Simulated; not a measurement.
# BNH6 (SMILES [BH3-][NH3+]): levels of theory compared

Wanted: a comparison of 6 runs (HF/STO-3G, B2PLYP/STO-3G, BLYP/STO-3G, UB3LYP/STO-3G, UPBE0/STO-3G, wB97M-V/STO-3G) of BNH6. 

Program for the calculation: unnamed code.

48 further runs of the same task are left out: 2 that didn't finish, 46 set aside as unsound or not needed.

### Step 1. The structure to begin with

BNH6: 8 atoms, total charge 0, spin state singlet. SMILES: `[BH3-][NH3+]`. The H5–B1 distance was set to 3.030 Å, away from the relaxed value. At this shape a bond of the SMILES string is far longer than usual.

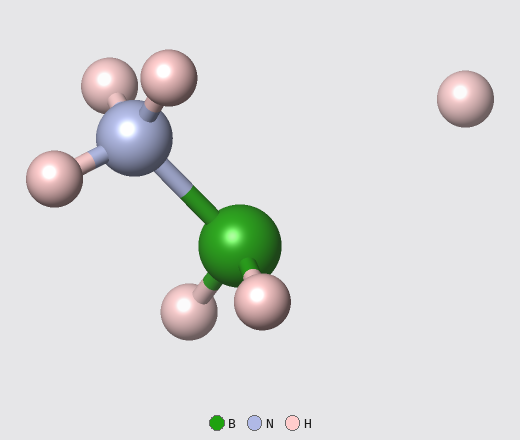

The structure, seen from a chosen angle (boron green, nitrogen light blue, hydrogen pink).

### Step 2. A single-point energy at HF/STO-3G (run 1)

File input.yaml:

```yaml
crystal:
  periodic: [false, false, false]
  atoms:
    - {symbol: B, position_ang: [-1.384849, -1.062899, -0.380900]}
    - {symbol: "N", position_ang: [-0.987049, -1.568799, 1.126200]}
    - {symbol: H, position_ang: [-1.271749, -2.042099, -1.086500]}
    - {symbol: H, position_ang: [-2.526149, -0.663999, -0.292700]}
    - {symbol: H, position_ang: [0.604400, 1.126600, -1.038400]}
    - {symbol: H, position_ang: [-1.052749, -0.806699, 1.793200]}
    - {symbol: H, position_ang: [-0.036949, -1.924999, 1.149800]}
    - {symbol: H, position_ang: [-1.607549, -2.310199, 1.435000]}
basis:
  gaussian:
    orbitals: STO-3G
hamiltonian:
  xc: hf
accuracy: high
```

Started as:

```console
$ dft run input.yaml --threads 1 --pin off --max-ram 2610MiB --events-out events.jsonl --progress --plain --runs-dir runs
```

The log of the run:

```text
Warning: RAYON_NUM_THREADS=1 ignored (pool sized by the plan → 1); use --threads N
Functional definition: HF
  name "HF"
  exchange = exact_x
  correlation = 0
274 factors; integrals over basis functions are off by at most 8.0e-9 eV
mean field evaluation 1: about -2206.7155 eV, gradient 1.7e1 eV
mean field evaluation 2: about -2206.7783 eV, gradient 1.7e1 eV
mean field evaluation 4: about -2210.4021 eV, gradient 3.6e0 eV
mean field evaluation 8: about -2210.4743 eV, gradient 3.1e-2 eV
mean field -2210.47431964 eV, -81.2334329334 hartree, gradient 1.5e-8 eV, S^2 0.000000; 0 other end points of the search recorded, 0 dependent functions left out
reference -2210.47431964 eV, -81.2334329334 hartree; 9, 9 occupied and 7, 7 virtual orbitals, 274 factors
Total energy: -2210.47431964 eV, -81.2334329334 hartree
```

Run time: 0.08 s. Hardware: 1 thread of Arm Neoverse V1, shared host.

### Step 3. The energy at B2PLYP/STO-3G (run 2)

File in.yaml:

```yaml
crystal:
  periodic: [false, false, false]
  atoms:
    - {symbol: B, position_ang: [-1.384849, -1.062899, -0.380900]}
    - {symbol: N, position_ang: [-0.987049, -1.568799, 1.126200]}
    - {symbol: H, position_ang: [-1.271749, -2.042099, -1.086500]}
    - {symbol: H, position_ang: [-2.526149, -0.663999, -0.292700]}
    - {symbol: H, position_ang: [0.604400, 1.126600, -1.038400]}
    - {symbol: H, position_ang: [-1.052749, -0.806699, 1.793200]}
    - {symbol: H, position_ang: [-0.036949, -1.924999, 1.149800]}
    - {symbol: H, position_ang: [-1.607549, -2.310199, 1.435000]}
basis:
  gaussian:
    orbitals: STO-3G
hamiltonian:
  xc: {name: B2PLYP}
correlation:
  frozen_orbitals: {B: 1, H: 0, "N": 1}
accuracy: high
```

Started as:

```console
$ dft run in.yaml --threads 1 --pin off --max-ram 2610MiB --events-out events.jsonl --progress --plain --runs-dir runs
```

The log of the run:

```text
Warning: RAYON_NUM_THREADS=1 ignored (pool sized by the plan → 1); use --threads N
Functional definition: B2PLYP
  name "B2PLYP"
  parameter a = 0.53
  parameter c = 0.27
  exchange = (1 - a)*b88_x + a*exact_x
  correlation = (1 - c)*lyp_c + c*(mp2_os + mp2_ss)
274 factors; integrals over basis functions are off by at most 8.0e-9 eV
mean field evaluation 1: about -2217.3623 eV, gradient 1.6e1 eV
mean field evaluation 2: about -2217.3631 eV, gradient 1.6e1 eV
mean field evaluation 4: about -2221.4924 eV, gradient 9.7e0 eV
mean field evaluation 8: about -2222.0225 eV, gradient 1.0e0 eV
mean field evaluation 16: about -2222.0225 eV, gradient 7.4e-6 eV
mean field -2222.02248212 eV, -81.6578200769 hartree, gradient 1.2e-8 eV, S^2 0.000000; 0 other end points of the search recorded, 0 dependent functions left out; unrestricted orbitals would lower it
2 core orbitals not correlated: weight in the atoms' cores, before any rotation towards them, 1.000 or more for the frozen orbitals, at most 0.000 for the correlated occupied ones
reference -2222.02250280 eV, -81.6578208368 hartree; 7, 7 occupied and 7, 7 virtual orbitals, 274 factors
second order -7.69973184 eV of doubles, -0.00000000 eV of singles
Total energy: -2224.10143039 eV, -81.7342200168 hartree
```

Run time: 1.7 s. Hardware: 1 thread of Arm Neoverse V1, shared host; peak memory 0.099 GiB.

Runs 3 to 4 aren't shown in full; the table further down has their settings and results.

### Step 4. The energy at UPBE0/STO-3G (run 5)

File input.yaml:

```yaml
basis:
  gaussian:
    orbitals: STO-3G
crystal:
  periodic: [false, false, false]
  atoms:
    - {symbol: B, position_ang: [-1.384849, -1.062899, -0.380900]}
    - {symbol: N, position_ang: [-0.987049, -1.568799, 1.126200]}
    - {symbol: H, position_ang: [-1.271749, -2.042099, -1.086500]}
    - {symbol: H, position_ang: [-2.526149, -0.663999, -0.292700]}
    - {symbol: H, position_ang: [0.604400, 1.126600, -1.038400]}
    - {symbol: H, position_ang: [-1.052749, -0.806699, 1.793200]}
    - {symbol: H, position_ang: [-0.036949, -1.924999, 1.149800]}
    - {symbol: H, position_ang: [-1.607549, -2.310199, 1.435000]}
hamiltonian:
  xc: pbe0
accuracy: high
magnetization:
  spin_polarized: true
```

Started as:

```console
$ dft run input.yaml --threads 1 --pin off --max-ram 2610MiB --events-out events.jsonl --progress --plain --runs-dir runs
```

The log of the run:

```text
Warning: RAYON_NUM_THREADS=1 ignored (pool sized by the plan → 1); use --threads N
Functional definition: PBE0
  name "PBE0"
  parameter a = 0.25
  parameter kappa = 0.804
  parameter beta = 0.06672455060314922
  exchange = (1 - a)*pbe_x(kappa = kappa, mu = beta*pi^2/3) + a*exact_x
  correlation = pbe_c(beta = beta)
274 factors; integrals over basis functions are off by at most 8.0e-9 eV
mean field evaluation 1: about -2220.0633 eV, gradient 1.2e1 eV
mean field evaluation 2: about -2206.9095 eV, gradient 2.4e1 eV
mean field evaluation 4: about -2219.8038 eV, gradient 2.0e1 eV
mean field evaluation 8: about -2225.2147 eV, gradient 8.9e-2 eV
mean field evaluation 16: about -2225.5805 eV, gradient 2.3e0 eV
mean field evaluation 32: about -2226.7506 eV, gradient 2.2e-2 eV
mean field -2226.75062110 eV, -81.8315759796 hartree, gradient 9.1e-8 eV, S^2 0.925397; 3 other end points of the search recorded, 0 dependent functions left out
reference -2226.75062288 eV, -81.8315760449 hartree; 9, 9 occupied and 7, 7 virtual orbitals, 274 factors
Total energy: -2226.75062288 eV, -81.8315760449 hartree
```

It took 5.1 s on 1 thread of Arm Neoverse V1, shared host; peak memory 0.13 GiB.

### Step 5. A single-point energy at wB97M-V/STO-3G (run 6)

File run.yaml:

```yaml
crystal:
  periodic: [false, false, false]
  atoms:
    - {symbol: B, position_ang: [-1.384849, -1.062899, -0.380900]}
    - {symbol: "N", position_ang: [-0.987049, -1.568799, 1.126200]}
    - {symbol: H, position_ang: [-1.271749, -2.042099, -1.086500]}
    - {symbol: H, position_ang: [-2.526149, -0.663999, -0.292700]}
    - {symbol: H, position_ang: [0.604400, 1.126600, -1.038400]}
    - {symbol: H, position_ang: [-1.052749, -0.806699, 1.793200]}
    - {symbol: H, position_ang: [-0.036949, -1.924999, 1.149800]}
    - {symbol: H, position_ang: [-1.607549, -2.310199, 1.435000]}
basis:
  gaussian: {orbitals: STO-3G}
hamiltonian: {xc: {name: wB97M-V}}
accuracy: high
```

Started as:

```console
$ dft run run.yaml --threads 1 --pin off --max-ram 2610MiB --events-out events.jsonl --progress --plain --runs-dir runs
```

The log of the run:

```text
Warning: RAYON_NUM_THREADS=1 ignored (pool sized by the plan → 1); use --threads N
Functional definition: wB97M-V
  name "wB97M-V"
  parameter omega = 0.3/bohr
  parameter cx = 0.15
  parameter cx01 = 1.007
  parameter cx10 = 0.259
  parameter css00 = 0.443
  parameter css04 = -1.437
  parameter css10 = -4.535
  parameter css20 = -3.390
  parameter css43 = 4.278
  parameter cos00 = 1.000
  parameter cos10 = 1.358
  parameter cos20 = 2.924
  parameter cos21 = -8.812
  parameter cos60 = -1.390
  parameter cos61 = 9.142
  parameter b = 6.0
  parameter c = 0.01
  gx(w, u) = 1 - cx + cx01*u + cx10*w
  gss(w, u) = css00 + css04*u^4 + css10*w + css20*w^2 + css43*w^4*u^3
  gos(w, u) = cos00 + cos10*w + (cos20 + cos21*u)*w^2 + (cos60 + cos61*u)*w^6
  exchange = spin_sum(e_x_unif_sr(omega)*gx(b97_w, b97_u_x)) + cx*exact_x_sr(omega) + exact_x_lr(omega)
  correlation = spin_sum(e_c_pw_mod_same_spin*gss(b97_w, b97_u_same))
      + integral(e_c_pw_mod_opposite_spin*gos(b97_w_opposite, b97_u_opposite)) + vv10(b, c)
274 factors; integrals over basis functions are off by at most 8.0e-9 eV
158 factors; integrals over basis functions are off by at most 1.1e-9 eV
mean field evaluation 1: about -2221.3677 eV, gradient 1.7e1 eV
mean field evaluation 2: about -2211.0162 eV, gradient 3.5e1 eV
mean field evaluation 4: about -2226.5514 eV, gradient 5.6e0 eV
mean field evaluation 8: about -2226.6778 eV, gradient 2.4e0 eV
mean field evaluation 16: about -2226.6580 eV, gradient 6.2e-4 eV
mean field -2226.65796493 eV, -81.8281709283 hartree, gradient 5.0e-8 eV, S^2 0.000000; 0 other end points of the search recorded, 0 dependent functions left out
reference -2226.65796792 eV, -81.8281710382 hartree; 9, 9 occupied and 7, 7 virtual orbitals, 274 factors
Total energy: -2226.65796792 eV, -81.8281710382 hartree
```

Wall time 19 s (1 thread of Arm Neoverse V1, shared host); peak memory 0.28 GiB.

### Step 6. All runs side by side

```
run           level  frozen core orbitals  energy (Eh)  wall time
  1       HF/STO-3G                     –   -81.233433     0.08 s
  2   B2PLYP/STO-3G                     2   -81.734220      1.7 s
  3     BLYP/STO-3G                     –   -81.844990      1.4 s
  4   UB3LYP/STO-3G                     –   -81.938373      5.1 s
  5    UPBE0/STO-3G                     –   -81.831576      5.1 s
  6  wB97M-V/STO-3G                     –   -81.828171       19 s
```

### Step 7. Results

| quantity | value |
| --- | --- |
| run 6: total energy | -81.82817 Eh |

**Reading.** Totals of different functionals can't be ranked against each other. In run 2 the log says that unrestricted orbitals would lower the reference, so the values rest on an unstable closed-shell determinant (other closed-shell runs at this shape may share the fault). In runs 1, 2, 3, 4, 5, 6 the basis is minimal, so the values are rough. Spin contamination of the reference: run 5 ⟨S²⟩ = 0.93, run 4 ⟨S²⟩ = 0.86. Where it is this large, the reference is a mixture of spin states, and values that rest on it are in doubt. All runs together took 32 s, the longest 19 s.
